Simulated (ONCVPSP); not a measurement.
# Pseudopotential generation for Ge: ONCV, PBEsol

Task: generate the file, and judge it by its errors in other configurations, its logarithmic derivatives, its ghosts and its cutoff.

The numbers are computed with ONCVPSP 4.0.1 (PBEsol, scalar-relativistic, spin-unpolarised reference atom).

## 1. Starting point

Typed settings, in words:

```
element                 : germanium (Ge, Z = 32)
type                    : optimised norm-conserving Vanderbilt (ONCV)
frozen core             : [Ar]
valence charge          : 14
reference configuration : 3d10 4s1.75 4p2.25
partial waves           : 4s: rc 1.85 bohr, ncon 4, nbas 7, qcut 4.3 1/bohr, 1 projector; 4p: rc 2.00 bohr, ncon 3, nbas 7, qcut 3.8 1/bohr, 2 projectors, debl 3.8 Ha; 3d: rc 1.15 bohr, ncon 3, nbas 8, qcut 14.6 1/bohr, 2 projectors, debl 3.9 Ha
local potential         : polynomial inside 1.10 bohr (lpopt 5, dvloc0 0 Ha)
core correction         : Teter function, fcfact 3.75, rcfact 1.15
```

The nodes and maxima of the atom's own shells, from an earlier all-electron run, set the scale for the radii.

All-electron outer shells of the reference configuration (PBEsol, scalar-relativistic, ld1.x):

| shell | level (eV) | outermost node (bohr) | outermost maximum (bohr) |
| --- | --- | --- | --- |
| 3s | -168.58 | 0.26 | 0.54 |
| 3p | -115.89 | 0.23 | 0.54 |
| 3d | -29.76 | – | 0.50 |
| 4s | -11.99 | 0.77 | 1.73 |
| 4p | -4.08 | 0.82 | 2.19 |

## 2. Generating the potential

Input file Ge.dat:

```
# ATOM AND REFERENCE CONFIGURATION
# atsym  z   nc   nv     iexc    psfile
  Ge 32.00    5    3  -116133      upf
#
#   n    l    f
    1    0    2.00
    2    0    2.00
    2    1    6.00
    3    0    2.00
    3    1    6.00
    3    2   10.00
    4    0    1.75
    4    1    2.25
#
# PSEUDOPOTENTIAL AND OPTIMIZATION
# lmax
    2
#
#   l,   rc,      ep,       ncon, nbas, qcut
    0    1.85    0.00    4    7    4.30
    1    2.00    0.00    3    7    3.80
    2    1.15    0.00    3    8   14.60
#
# LOCAL POTENTIAL
# lloc, lpopt,  rc(5),   dvloc0
    4    5    1.10    0.00
#
# VANDERBILT-KLEINMAN-BYLANDER PROJECTORs
# l, nproj, debl
    0    1    3.10
    1    2    3.80
    2    2    3.90
#
# MODEL CORE CHARGE
# icmod, fcfact, rcfact
    3    3.75    1.15
#
# LOG DERIVATIVE ANALYSIS
# epsh1, epsh2, depsh
   -3.00    5.00    0.02
#
# OUTPUT GRID
# rlmax, drl
    6.00    0.01
#
# TEST CONFIGURATIONS
# ncnf
    4
# nvcnf
#   n    l    f
    3
    3    2   10.00
    4    0    2.00
    4    1    2.00
#
    3
    3    2   10.00
    4    0    2.00
    4    1    1.00
#
    3
    3    2   10.00
    4    0    2.00
    4    1    0.00
#
    3
    3    2    9.00
    4    0    2.00
    4    1    3.00
#
```

Started as:

```sh
$ oncvpsp.x < Ge.dat > Ge.out
```

Output in Ge.out (without the consistency checks and plot data):

```text
ONCVPSP  (Optimized Norm-Conservinng Vanderbilt PSeudopotential)
scalar-relativistic version 4.0.1

#   n    l    f        energy (Ha)
    1    0    2.00    -4.0249642E+02
    2    0    2.00    -5.0386433E+01
    2    1    6.00    -4.4045039E+01
    3    0    2.00    -6.1951473E+00
    3    1    6.00    -4.2587607E+00
    3    2   10.00    -1.0936985E+00
    4    0    1.75    -4.4077117E-01
    4    1    2.25    -1.4986308E-01

Reference configufation results
  iterations    27
  all-electron total energy (Ha)   -2.09722163D+03

Begin loop to  construct optimized pseudo wave functions
and semi-local pseudopoentials for all angular momenta

Calculating optimized projector #   1

 for l=   0

    Fraction of norm inside rc  0.422578
    Optimizing pswf for qcut=   4.30 a_B^-1,  ecut=   9.23 Ha
    Residual kinetic energy error=  4.72D-04 Ha

    Energy error per electron        Cutoff
         Ha          eV             Ha
         0.01000     0.27211        5.79
         0.00100     0.02721        8.45
         0.00010     0.00272       23.35
         0.00001     0.00027       34.32

   Wellstate for l =  1  n =  6
     eigenvalue =   3.6501
     asymptotic potential =   4.1501
     half-point radius =  3.1766

Calculating optimized projector #   1

 for l=   1

    Fraction of norm inside rc  0.257111
    Optimizing pswf for qcut=   3.81 a_B^-1,  ecut=   7.25 Ha
    Residual kinetic energy error=  2.21D-04 Ha

    Energy error per electron        Cutoff
         Ha          eV             Ha
         0.01000     0.27211        1.82
         0.00100     0.02721        3.85
         0.00010     0.00272       12.76
         0.00001     0.00027       41.11

Calculating optimized projector #   2

 for l=   1

    Fraction of norm inside rc  0.158533
    Optimizing pswf for qcut=   3.81 a_B^-1,  ecut=   7.25 Ha
    Residual kinetic energy error=  4.21D-02 Ha

    Energy error per electron        Cutoff
         Ha          eV             Ha
         0.01000     0.27211       10.65
         0.00100     0.02721       43.50
         0.00010     0.00272       58.41
         0.00001     0.00027       98.37

   Wellstate for l =  2  n =  5
     eigenvalue =   2.8063
     asymptotic potential =   3.3063
     half-point radius =  2.7406

Calculating optimized projector #   1

 for l=   2

    Fraction of norm inside rc  0.868800
    Optimizing pswf for qcut=  14.58 a_B^-1,  ecut= 106.35 Ha
    Residual kinetic energy error=  6.41D-07 Ha

    Energy error per electron        Cutoff
         Ha          eV             Ha
         0.01000     0.27211       69.45
         0.00100     0.02721       80.87
         0.00010     0.00272       90.42
         0.00001     0.00027       97.71

Calculating optimized projector #   2

 for l=   2

    Fraction of norm inside rc  0.073844
    Optimizing pswf for qcut=  14.58 a_B^-1,  ecut= 106.35 Ha
    Residual kinetic energy error=  1.36D-06 Ha

    Energy error per electron        Cutoff
         Ha          eV             Ha
         0.01000     0.27211       66.02
         0.00100     0.02721       79.88
         0.00010     0.00272       91.21
         0.00001     0.00027       99.48

Construct Vanderbilt / Kleinmman-Bylander projectors

B matrix Hermiticity error, ll=   1
   1   2   -1.7107E-04

  Orthonormal projector coefficients  6.3354E+00  9.6421E-01

B matrix Hermiticity error, ll=   2
   1   2   -5.3203E-04

  Orthonormal projector coefficients -1.7637E+01 -4.9325E+00

Model core correction analysis
  based on d2Exc/dn_idn_j

d2excae - all-electron derivatives

   -3.324238D-02   -6.145849D-03   -2.836201D-03
   -6.145304D-03   -3.225665D-02   -2.467121D-02
   -2.836113D-03   -2.467088D-02   -2.626732D-02

d2excps - pseudofunction derivatives with no core correction

   -5.225809D-02   -6.694739D-03   -3.016258D-03
   -6.694134D-03   -3.304689D-02   -2.486562D-02
   -3.016211D-03   -2.486557D-02   -2.623761D-02

rms 2nd derivative error    6.350553E-03

rmatch, rhocmatch    0.5027   59.6586

Teter function model core charge with specified parameters

d2excps - pseudofunction derivatives with core correction

   -4.703668D-02   -6.677765D-03   -3.005653D-03
   -6.677163D-03   -3.304705D-02   -2.486570D-02
   -3.005606D-03   -2.486565D-02   -2.623765D-02

rms 2nd derivative error    4.614079E-03

Pseudoatom total energy  -90.085197

Diagnostic tests using Vanderbilt-Kleinman-Bylander pseudopotentials
  1 or more projectors used as specified by nproj input data

   l    rcore       rmatch      e in        delta e   norm test  slope test

   0   1.8521509   1.9083862  -0.4407712  -0.0000024   0.9999996   1.0000172

   1   2.0019357   2.0627188  -0.1498631   0.0000212   1.0000667   0.9991610
   1   2.0019357   2.0627188   3.6501369   0.0003529   1.0001571   1.0001571

   2   1.1546115   1.1896681  -1.0936985  -0.0000215   1.0001887   1.0002074
   2   1.1546115   1.1896681   2.8063015   0.0000272   1.0002901   1.0002901

 Testing for bound ghosts
   n   l    E NL Schr. Eq   E Basis Diag.   E Cutoff

       0                       -1.834249     36.50  WARNING - GHOST(-)
   1   0       -0.440774       -0.437801     36.50

   2   1       -0.149842       -0.137083     55.01

   3   2       -1.093720       -1.093024    258.93

 Testing for highly-localized positive-energy ghosts
       l    <radius>/rc     E Basis Diag.   E Cutoff

Test configuration 0

   n   l     f        eae           eps        diff
   1   0  2.0000 -402.49641880
   2   0  2.0000  -50.38643311
   2   1  6.0000  -44.04503935
   3   0  2.0000   -6.19514733
   3   1  6.0000   -4.25876070
   3   2 10.0000   -1.09369854   -1.09372009   -2.15D-05
   4   0  1.7500   -0.44077117   -0.44077354   -2.37D-06
   4   1  2.2500   -0.14986308   -0.14984188    2.12D-05

    Total energies and differences
      AE_ref= -2.09722163D+03  AE_tst= -2.09722163D+03  dif=  0.00D+00
      PS_ref= -9.00851974D+01  PS_tst= -9.00851974D+01  dif=  3.34D-11
      PSP excitation error= -3.34D-11

Test configuration 1

   n   l     f        eae           eps        diff
   1   0  2.0000 -402.47925915
   2   0  2.0000  -50.36994596
   2   1  6.0000  -44.02854919
   3   0  2.0000   -6.17815540
   3   1  6.0000   -4.24181632
   3   2 10.0000   -1.07721084   -1.07741966   -2.09D-04
   4   0  2.0000   -0.43157489   -0.43161510   -4.02D-05
   4   1  2.0000   -0.14321623   -0.14319034    2.59D-05

    Total energies and differences
      AE_ref= -2.09722163D+03  AE_tst= -2.09729404D+03  dif= -7.24D-02
      PS_ref= -9.00851974D+01  PS_tst= -9.01576192D+01  dif= -7.24D-02
      PSP excitation error=  1.78D-05

Test configuration 2

   n   l     f        eae           eps        diff
   1   0  2.0000 -402.81481964
   2   0  2.0000  -50.70273372
   2   1  6.0000  -44.36169648
   3   0  2.0000   -6.51055147
   3   1  6.0000   -4.57423367
   3   2 10.0000   -1.40889149   -1.40822693    6.65D-04
   4   0  2.0000   -0.73106627   -0.73124179   -1.76D-04
   4   1  1.0000   -0.41368296   -0.41376725   -8.43D-05

    Total energies and differences
      AE_ref= -2.09722163D+03  AE_tst= -2.09702014D+03  dif=  2.01D-01
      PS_ref= -9.00851974D+01  PS_tst= -8.98836733D+01  dif=  2.02D-01
      PSP excitation error= -2.70D-05

Test configuration 3

   n   l     f        eae           eps        diff
   1   0  2.0000 -403.22436181
   2   0  2.0000  -51.10592045
   2   1  6.0000  -44.76566347
   3   0  2.0000   -6.91266269
   3   1  6.0000   -4.97630339
   3   2 10.0000   -1.80910453   -1.80697584    2.13D-03
   4   0  2.0000   -1.07613442   -1.07671696   -5.83D-04

    Total energies and differences
      AE_ref= -2.09722163D+03  AE_tst= -2.09645239D+03  dif=  7.69D-01
      PS_ref= -9.00851974D+01  PS_tst= -8.93155753D+01  dif=  7.70D-01
      PSP excitation error= -3.80D-04

Test configuration 4

psatom: WARNING lschvkbb convergence error n,l,iter=   1   0  35
ea(ii),et,emin,emax -4.886236E-01 -4.958072E-01 -4.958072E-01 -4.958072E-01
run_config: WARNING for fully non-local PS atom, stg. 1
 WARNING no output for configuration 5
```

Run time: 5.4 s. Hardware: 1 thread, shared host.

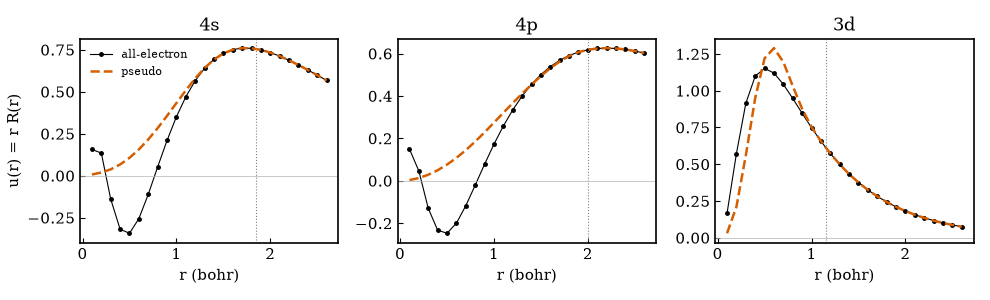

All-electron and pseudo partial waves (4s, 4p, 3d), with the matching radii dotted. The curves join 26 sampled radii, too few to resolve the innermost nodes.

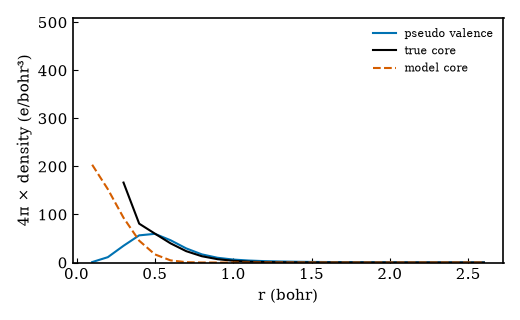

Valence density, true core and model core. The true core is left out near the nucleus, where the program caps it.

## 3. The configuration tests of the same run

1 test gave no usable energy difference (3d9 4s2 4p3).

The tests as a table, with energies relative to 3d10 4s1.75 4p2.25.

| valence configuration | charge | ΔE all-electron (eV) | error AE − PS (meV) |
| --- | --- | --- | --- |
| 3d10 4s2 4p2 | 0 | -1.970 | +0.5 |
| 3d10 4s2 4p1 | +1 | 5.483 | -0.7 |
| 3d10 4s2 4p0 | +2 | 20.932 | -10 |

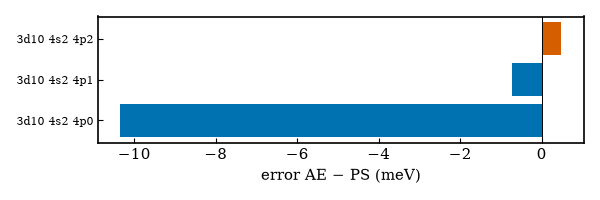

Error of the potential in each test configuration.

## 4. Scattering by logarithmic derivatives

Taken from the files of the generation run. The phase is arctan(r·R′/R) of the radial function R, unwrapped, with energies in Ha. A pole is an energy at which the radial function vanishes at the test radius. The pseudo phase is shifted by a multiple of π to meet the all-electron one at the reference energy. Levels narrower than the energy grid can be missing from the poles. The last column is the largest difference on the grid between −0.5 and +0.5 Ha.

| channel | radius (bohr) | reference (Ha) | poles AE | poles PS | window around the reference with phases within 0.05 rad (Ha) | largest difference near zero (rad) |
| --- | --- | --- | --- | --- | --- | --- |
| s | 1.87 | -0.44 | 1.44 | -1.82, 1.42 | -1.6 to 3.1 | 0.001 |
| p | 2.03 | -0.15 | 1.68 | 1.66 | below 4.2 | 0.001 |
| d | 1.17 | -1.09 | -0.28 | -0.28 | the whole range | 0.000 |

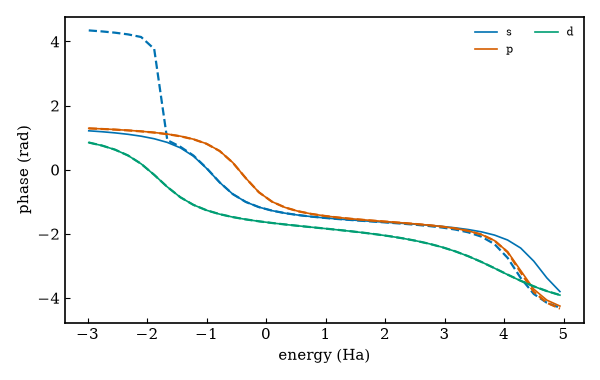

Phases by channel: all-electron solid, pseudo dashed.

## 5. Convergence and ghost test

Read off the output, the cutoffs (Ha) at which the residual kinetic energy of the hardest occupied pseudo-wave falls to 1 and 0.1 mHa per electron: 81 Ha and 90 Ha.

The program's own ghost test: GHOST(-) flagged for s at -49.9 eV; no localised positive-energy state flagged.

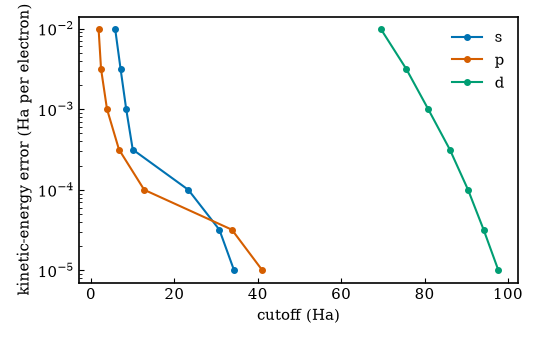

Convergence profile of the first projector's wave in each channel.

## 6. Outcome

| quantity | value |
| --- | --- |
| cutoffs for 1 and 0.1 mHa per electron, occupied waves | 81 Ha and 90 Ha |
| bound ghosts | s at -49.91 eV |
| GHOST(+) flags | none at low energy |
| largest test error (AE − PS) | -10 meV, for 3d10 4s2 4p0 (1 test unsolved) |
| largest phase difference near zero energy, channels read | 0.001 rad |
| rms error of d²Exc/dn², without and with the model core | 6.35 and 4.61 mHa |

**Reading.** A bound ghost (s) makes it unfit for use: electrons can fall into a state that the atom doesn't have. The worst unpolarised test, 3d10 4s2 4p0, is off by 10 meV on 20.9 eV; by total energies transferability rates as good where solved. Atomic tests can pass in spite of a ghost, since they solve only for the levels asked. Of the tests 1 gave no usable energy difference, which is a warning in itself. The potential is very hard: the looser tolerance needs 81 Ha. At the looser tolerance the 3d wave is the slowest; 4s needs 8 Ha. Near zero energy the phases of the channels with partial waves agree within 0.001 rad. The pseudo curves have a pole with no partner nearby in the atom's: s at -1.82 Ha. These are tests on the free atom; a crystal test is still owed.
